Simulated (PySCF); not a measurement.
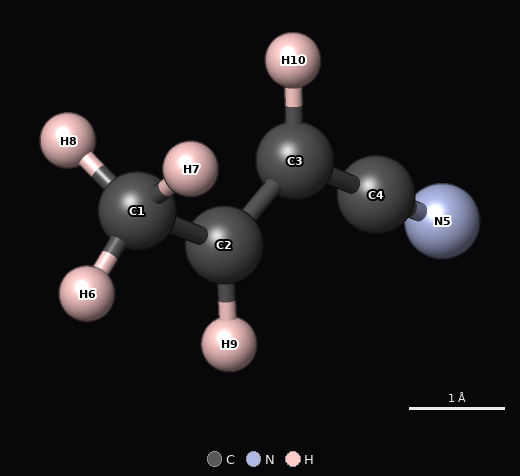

Figure 1. The structure as given in the input (ball-and-stick view, seen at a tilt; atoms are numbered from 1 in the order of the input).

# Single-point calculation, with input and output: C₄H₅N

The run: single-point calculation of C₄H₅N (trans-Crotononitrile). Method and program: M06-2X/def2-TZVP, RKS (PySCF 2.14.0).

The geometry comes from this level: GFN2-xTB.

### Input file (calc.py)
```python
from pyscf import gto, scf, dft

system = gto.M(
    atom='''
C       -0.661850      -1.297590       0.500110
C       -0.331510       0.137340       0.264550
C        0.665420       0.543400      -0.522290
C        0.965250       1.902550      -0.727510
N        1.221480       3.007600      -0.899110
H       -1.488180      -1.400010       1.197130
H       -0.934790      -1.783880      -0.436260
H        0.202120      -1.827090       0.901380
H       -0.943170       0.875400       0.765860
H        1.305230      -0.157720      -1.043860
''',
    spin=0,
    charge=0,
    basis='def2-tzvp',
    max_memory=39680,
    verbose=3,
)

myscf = dft.RKS(system, xc='m06-2x')
myscf.grids.level = 3
myscf.max_cycle = 100
myscf.conv_tol = 1e-09
myscf.DIIS = scf.ADIIS
myscf.kernel()

etot = myscf.e_tot
print('Final energy', etot)
```

Hardware: 8 threads of Arm Neoverse N1, 90 GiB of memory available, host not shared.

Command:
```bash
OMP_NUM_THREADS=8 python calc.py
```

### Log
```
converged SCF energy = -210.132861233409
Final energy -210.1328612334086
```

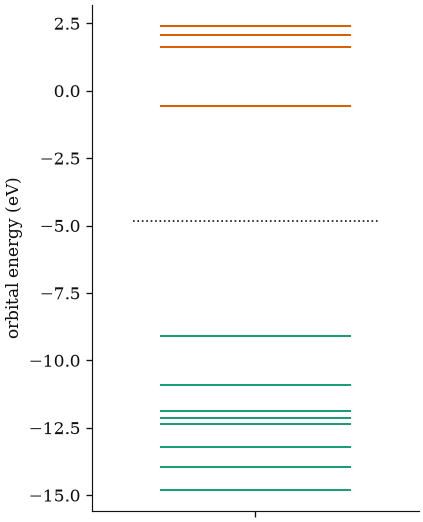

Figure 2. Orbital energies near the frontier; the dotted line parts filled from empty levels, and levels within 0.02 eV of each other stand side by side. Highest filled −9.10 eV, lowest empty −0.56 eV, 8.54 eV apart.

### Key numbers

```tsv
quantity	value
outcome	converged
total energy	−210.132861 hartree
basis functions	185
HOMO	−9.10 eV
LUMO	−0.56 eV
dipole moment	4.77 D
wall time	17 s (CPU time 2.3 min)
peak memory	1.9 GiB
```
